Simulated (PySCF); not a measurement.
# Geometry relaxation of C$_{4}$H$_{12}$Cl$_{4}$O$_{2}$Si (part 2 of 2)

C$_{4}$H$_{12}$Cl$_{4}$O$_{2}$Si (trans-Si(OMe2)2Cl4); PBE0-D3(BJ)/def2-SVP geometry optimisation, gas phase (PySCF 2.14.0). It belongs to a series of runs on one base structure; here: trans, OMe2.

Geometry of the input (Å):
```
Si 0.0607  -0.1488  0.0092
O  0.2352  -0.0995  2.0724
C  -0.4698  0.8338  2.9104
C  1.4093  -0.7919  2.7051
H  -1.2752  1.2107  2.3587
H  0.2533  1.6746  3.1989
H  -0.7211  0.3217  3.8420
H  2.1736  -0.1019  2.9596
H  0.9274  -1.2712  3.6778
H  1.6544  -1.5577  2.0417
O  -0.2792  -0.0938  -2.0491
C  0.3791  0.8796  -2.9101
C  -1.3466  -0.8276  -2.7495
H  1.1357  1.3306  -2.3546
H  -0.3720  1.6188  -3.2123
H  0.7435  0.4232  -3.8052
H  -2.1092  -0.1927  -2.9934
H  -0.8777  -1.3070  -3.6037
H  -1.5830  -1.6522  -2.0120
Cl 2.0654  0.0207  -0.2642
Cl -2.1900  -0.1210  0.2492
Cl -0.0378  2.0316  -0.0200
Cl 0.0811  -2.1901  -0.0725
```

**Trajectory as extended XYZ, continued**
```
23
Properties=species:S:1:pos:R:3:forces:R:3 step=7 energy=-66357.28911
Si    0.0019   -0.0922    0.0074   -0.3244   0.2242   0.0125
O     0.2243   -0.1099    1.9651    0.0646  -0.1586   0.0130
C    -0.4433    0.8173    2.8213   -0.0823   0.0062   0.0475
C     1.3251   -0.7660    2.5927   -0.0102  -0.0632   0.0521
H    -1.3122    1.2004    2.2784    0.0232  -0.0083   0.0293
H     0.2360    1.6422    3.0821   -0.0005  -0.0254  -0.0058
H    -0.7734    0.2778    3.7208    0.0294  -0.0179   0.0085
H     2.1270   -0.0405    2.7943   -0.0032  -0.0132  -0.0116
H     0.9688   -1.2217    3.5289   -0.0139   0.0191  -0.0266
H     1.6800   -1.5444    1.9112   -0.0075   0.0019  -0.0081
O    -0.2533   -0.0863   -1.9626    0.0786   0.1079   0.1233
C     0.3826    0.8566   -2.8226    0.0090   0.0495   0.0374
C    -1.2831   -0.8313   -2.6070   -0.1261   0.0149  -0.0486
H     1.1741    1.3490   -2.2508   -0.0003  -0.0120   0.0137
H    -0.3515    1.6016   -3.1635   -0.0144  -0.0151  -0.0154
H     0.8164    0.3129   -3.6751   -0.0116   0.0210  -0.0022
H    -2.1110   -0.1586   -2.8807    0.0436  -0.0128  -0.0033
H    -0.8594   -1.3103   -3.5020    0.0143   0.0016   0.0142
H    -1.6414   -1.5903   -1.9060    0.0474   0.0035  -0.0023
Cl    2.1386   -0.0109   -0.2721    0.0009   0.0409  -0.0599
Cl   -2.1570   -0.1452    0.2869    0.0962  -0.0329  -0.0160
Cl   -0.0804    2.0830    0.1029    0.1076  -0.0951  -0.3309
Cl    0.0489   -2.2434   -0.0715    0.0798  -0.0362   0.1790
23
Properties=species:S:1:pos:R:3:forces:R:3 step=8 energy=-66357.30817
Si   -0.0006   -0.0857    0.0063   -0.3213   0.2015  -0.0253
O     0.2211   -0.1090    1.9647    0.0791  -0.0419   0.0069
C    -0.4428    0.8127    2.8301   -0.0622   0.0252  -0.0121
C     1.3225   -0.7683    2.5877    0.0214  -0.0560   0.0377
H    -1.3131    1.2007    2.2935    0.0139  -0.0013   0.0028
H     0.2385    1.6345    3.0944    0.0074  -0.0152   0.0007
H    -0.7698    0.2666    3.7268    0.0232  -0.0048   0.0033
H     2.1250   -0.0441    2.7917   -0.0032  -0.0083  -0.0066
H     0.9665   -1.2278    3.5217   -0.0139   0.0113  -0.0174
H     1.6760   -1.5435    1.9019   -0.0051   0.0055   0.0007
O    -0.2540   -0.0859   -1.9624    0.0534   0.0226   0.1235
C     0.3851    0.8575   -2.8194    0.0129   0.0459  -0.0001
C    -1.2822   -0.8318   -2.6085   -0.0872   0.0142  -0.0340
H     1.1745    1.3493   -2.2439   -0.0115  -0.0158  -0.0100
H    -0.3481    1.6025   -3.1622   -0.0127  -0.0151  -0.0117
H     0.8219    0.3149   -3.6709   -0.0137   0.0107  -0.0037
H    -2.1094   -0.1598   -2.8851    0.0341  -0.0109  -0.0024
H    -0.8558   -1.3117   -3.5018    0.0077  -0.0011   0.0111
H    -1.6408   -1.5898   -1.9069    0.0417  -0.0068   0.0098
Cl    2.1343   -0.0032   -0.2876    0.0270   0.0167   0.0084
Cl   -2.1571   -0.1397    0.2947    0.0891  -0.0273  -0.0374
Cl   -0.0865    2.0898    0.0419    0.0767  -0.1141  -0.0877
Cl    0.0519   -2.2385   -0.0286    0.0434  -0.0350   0.0435
23
Properties=species:S:1:pos:R:3:forces:R:3 step=9 energy=-66357.31095
Si    0.0009   -0.0771    0.0074   -0.1103   0.1098  -0.0340
O     0.2279   -0.1167    1.9658    0.0073   0.0504  -0.0597
C    -0.4408    0.8148    2.8170    0.0272  -0.0034   0.0498
C     1.3196   -0.7864    2.5976   -0.0325  -0.0048   0.0273
H    -1.3018    1.2054    2.2677    0.0108  -0.0036   0.0148
H     0.2448    1.6325    3.0830   -0.0037   0.0007   0.0105
H    -0.7790    0.2765    3.7141    0.0060   0.0023   0.0105
H     2.1282   -0.0712    2.8074   -0.0077   0.0064  -0.0062
H     0.9481   -1.2400    3.5281   -0.0001   0.0034  -0.0077
H     1.6701   -1.5663    1.9159   -0.0122   0.0077  -0.0171
O    -0.2500   -0.0736   -1.9552    0.0161  -0.0296  -0.0006
C     0.3714    0.8672   -2.8291    0.0234   0.0403   0.0407
C    -1.2752   -0.8308   -2.5937   -0.0478  -0.0492  -0.0134
H     1.1624    1.3726   -2.2691    0.0048  -0.0082   0.0139
H    -0.3749    1.5991   -3.1720   -0.0015  -0.0041  -0.0018
H     0.8022    0.3204   -3.6808   -0.0087  -0.0017   0.0025
H    -2.1102   -0.1686   -2.8678    0.0172  -0.0027   0.0028
H    -0.8477   -1.3089   -3.4872    0.0009  -0.0043   0.0030
H    -1.6163   -1.5907   -1.8855    0.0075  -0.0130  -0.0212
Cl    2.1381    0.0106   -0.2807    0.0356  -0.0048  -0.0065
Cl   -2.1499   -0.1402    0.2884    0.0341  -0.0006   0.0061
Cl   -0.0772    2.0924    0.0201    0.0163  -0.0398   0.0140
Cl    0.0664   -2.2315   -0.0129    0.0172  -0.0511  -0.0277
23
Properties=species:S:1:pos:R:3:forces:R:3 step=10 energy=-66357.31259
Si   -0.0139   -0.0686    0.0025   -0.0513   0.0265  -0.0262
O     0.2219   -0.1028    1.9617    0.0097   0.0470   0.0085
C    -0.4279    0.8228    2.8347    0.0028  -0.0077  -0.0415
C     1.3107   -0.7850    2.5833    0.0024  -0.0366  -0.0094
H    -1.2941    1.2277    2.3045   -0.0019  -0.0018  -0.0099
H     0.2683    1.6307    3.1017   -0.0012   0.0125   0.0066
H    -0.7550    0.2751    3.7304   -0.0036   0.0071   0.0008
H     2.1279   -0.0786    2.7896   -0.0084   0.0048   0.0016
H     0.9393   -1.2380    3.5134    0.0104  -0.0130   0.0115
H     1.6476   -1.5648    1.8943    0.0033   0.0044   0.0097
O    -0.2559   -0.0797   -1.9552    0.0078  -0.0063   0.0048
C     0.3699    0.8697   -2.8167   -0.0116   0.0184  -0.0322
C    -1.2694   -0.8470   -2.6031    0.0056  -0.0080  -0.0160
H     1.1519    1.3756   -2.2443   -0.0051  -0.0086  -0.0106
H    -0.3778    1.5976   -3.1648    0.0046   0.0053   0.0006
H     0.8127    0.3298   -3.6667   -0.0035  -0.0040   0.0025
H    -2.1081   -0.1927   -2.8837    0.0100  -0.0015   0.0087
H    -0.8286   -1.3189   -3.4934   -0.0014  -0.0014   0.0015
H    -1.6054   -1.6131   -1.8997   -0.0029  -0.0097   0.0015
Cl    2.1257    0.0134   -0.2894    0.0561   0.0042   0.0182
Cl   -2.1589   -0.1334    0.2835    0.0124   0.0013   0.0263
Cl   -0.0851    2.0958    0.0088   -0.0143   0.0175   0.0532
Cl    0.0614   -2.2259   -0.0129   -0.0199  -0.0504  -0.0102
23
Properties=species:S:1:pos:R:3:forces:R:3 step=11 energy=-66357.31364
Si   -0.0119   -0.0674    0.0036   -0.0320   0.0197  -0.0107
O     0.2240   -0.1030    1.9622    0.0117   0.0255   0.0196
C    -0.4278    0.8240    2.8318    0.0029  -0.0057  -0.0163
C     1.3109   -0.7877    2.5852    0.0007  -0.0179  -0.0045
H    -1.2925    1.2271    2.2978   -0.0009   0.0003  -0.0008
H     0.2664    1.6337    3.0997    0.0012   0.0018  -0.0004
H    -0.7580    0.2787    3.7277   -0.0003   0.0016   0.0002
H     2.1274   -0.0812    2.7931   -0.0021   0.0001   0.0046
H     0.9398   -1.2428    3.5147   -0.0012  -0.0021   0.0003
H     1.6488   -1.5662    1.8955    0.0020   0.0028   0.0040
O    -0.2558   -0.0785   -1.9558    0.0063   0.0015   0.0110
C     0.3664    0.8711   -2.8205   -0.0060   0.0056  -0.0073
C    -1.2684   -0.8486   -2.6027    0.0030  -0.0012  -0.0060
H     1.1502    1.3771   -2.2510    0.0012  -0.0026  -0.0008
H    -0.3820    1.5989   -3.1672    0.0005   0.0015   0.0038
H     0.8067    0.3299   -3.6708   -0.0023   0.0009  -0.0005
H    -2.1085   -0.1954   -2.8812    0.0025  -0.0019   0.0030
H    -0.8279   -1.3188   -3.4940    0.0003  -0.0003   0.0015
H    -1.6023   -1.6166   -1.9001    0.0027  -0.0017   0.0056
Cl    2.1297    0.0160   -0.2842    0.0191  -0.0045  -0.0033
Cl   -2.1557   -0.1322    0.2902   -0.0017  -0.0011  -0.0016
Cl   -0.0819    2.0978    0.0200   -0.0086   0.0041   0.0048
Cl    0.0597   -2.2263   -0.0157    0.0011  -0.0263  -0.0059
23
Properties=species:S:1:pos:R:3:forces:R:3 step=12 energy=-66357.31370
Si   -0.0123   -0.0670    0.0026   -0.0007  -0.0022  -0.0053
O     0.2264   -0.1026    1.9618    0.0046   0.0149   0.0018
C    -0.4250    0.8268    2.8287    0.0055  -0.0040  -0.0002
C     1.3101   -0.7910    2.5866   -0.0068  -0.0066  -0.0034
H    -1.2885    1.2301    2.2929   -0.0010   0.0000   0.0018
H     0.2699    1.6362    3.0959   -0.0005   0.0002  -0.0006
H    -0.7572    0.2841    3.7255    0.0005  -0.0006   0.0011
H     2.1277   -0.0867    2.7977   -0.0009   0.0013   0.0036
H     0.9357   -1.2463    3.5148   -0.0019  -0.0021   0.0000
H     1.6482   -1.5696    1.8973    0.0001   0.0017  -0.0037
O    -0.2561   -0.0775   -1.9552    0.0090   0.0037   0.0025
C     0.3624    0.8746   -2.8200   -0.0042   0.0026  -0.0016
C    -1.2666   -0.8512   -2.6012    0.0006  -0.0050  -0.0025
H     1.1473    1.3800   -2.2514    0.0024  -0.0005  -0.0010
H    -0.3876    1.6022   -3.1632   -0.0001   0.0013   0.0038
H     0.8011    0.3354   -3.6724   -0.0029   0.0003  -0.0009
H    -2.1094   -0.2009   -2.8776   -0.0016  -0.0006   0.0000
H    -0.8256   -1.3193   -3.4933    0.0013   0.0005   0.0007
H    -1.5959   -1.6208   -1.8981    0.0006   0.0009  -0.0014
Cl    2.1308    0.0173   -0.2850   -0.0016  -0.0006  -0.0003
Cl   -2.1552   -0.1345    0.2897   -0.0048  -0.0029   0.0040
Cl   -0.0848    2.0980    0.0213   -0.0008   0.0039  -0.0036
Cl    0.0617   -2.2277   -0.0194    0.0034  -0.0061   0.0053
```

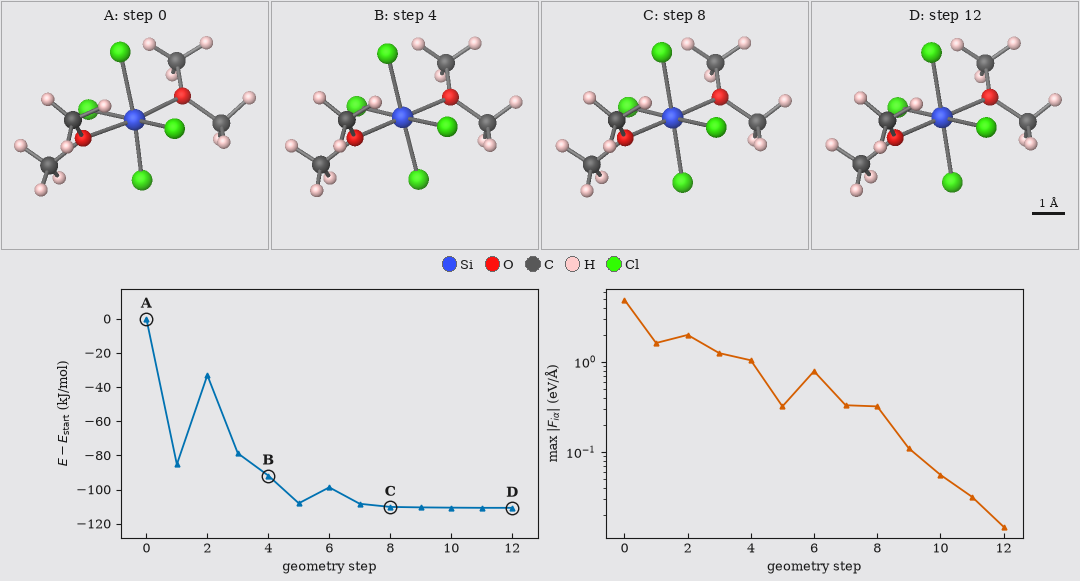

**Figure 1.** Frames of the relaxation (ball-and-stick view, seen at a tilt) above the curves, on which the letters mark them (steps are counted from 0).

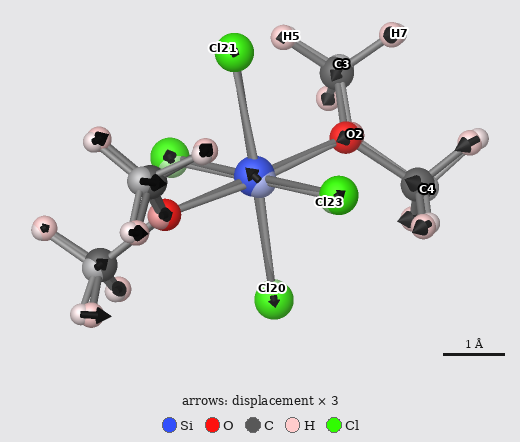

**Figure 2.** Start (faint) and end (solid) with the displacements as black arrows, magnified 3 times (ball-and-stick view, seen at a tilt). The two geometries are laid on each other by the best rigid fit. The largest moves after the best rigid fit, 0.17 Å, are those of C13 and H16. Largest moves by element: H 0.17 Å, C 0.17 Å, O 0.11 Å, Si 0.11 Å, Cl 0.09 Å. Distances before and after: Si1–Cl20 2.030 → 2.164 Å, Si1–Cl23 2.043 → 2.162 Å, Si1–O11 2.087 → 1.973 Å, Si1–Cl21 2.264 → 2.163 Å. Among the angles that change: H8–C4–H10 117.5° → 110.3°, H5–C3–H7 116.2° → 110.1°, O2–C4–H9 102.4° → 108.1°. After 12 geometry steps the energy has fallen by 110.7 kJ/mol. The largest force component goes from 4.9 to 0.015 eV/Å. (Atoms are counted from 1 in the order of the input.)

**Key numbers**

- outcome: converged
- total energy: −2438.586320 hartree
- dipole moment: 0.32 D
- point group: C1
- hardware: 2 CPU threads, shared host
- wall time: 6.9 min (CPU time 15 min)
- peak memory: 1.6 GiB

Hardware: 2 threads of Intel Xeon Platinum 8259CL. The machine was shared with other jobs.
